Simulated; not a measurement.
# Density of states of liquid mixture of vinylene carbonate and H₂O at 300 K

Liquid mixture of vinylene carbonate and H₂O at 300 K. The cell, 222 atoms, is a snapshot of molecular dynamics with a classical force field. A PBE calculation by the program (a plane-wave cutoff of 420 eV and the Γ point alone). The curves show what each element contributes.

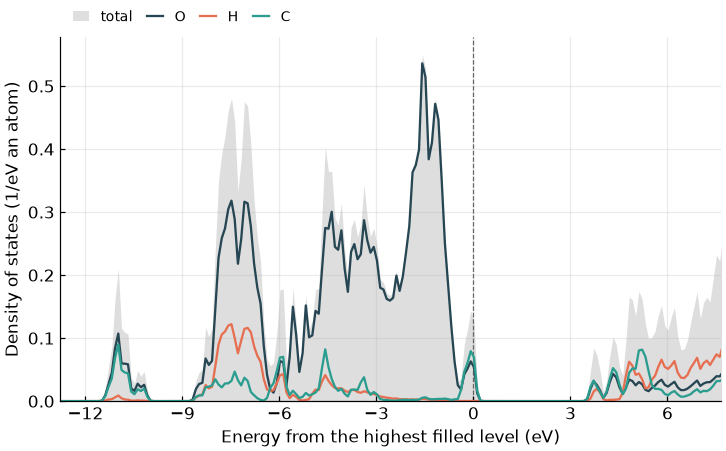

Filled and empty levels are 3.7 eV apart. Only the Γ point was run; other k-points may narrow this a little. The uppermost 1.5 eV of filled states are almost all O p. Above the gap the curves fall short of the total, since atomic orbitals describe the empty states only in part. Gaps from PBE are as a rule too small. Another cell of the same composition would give somewhat different levels, above all at the edges of the gap, where single levels can stand apart from the rest.

Measured cost: 41 s on 4 threads of Intel Xeon Platinum 8375C at 2.90GHz (Ice Lake), shared host (SCF and DOS, PBE+D3(BJ), H64C9O38, 222 atoms, k-mesh 1×1×1, cutoff 420 eV).
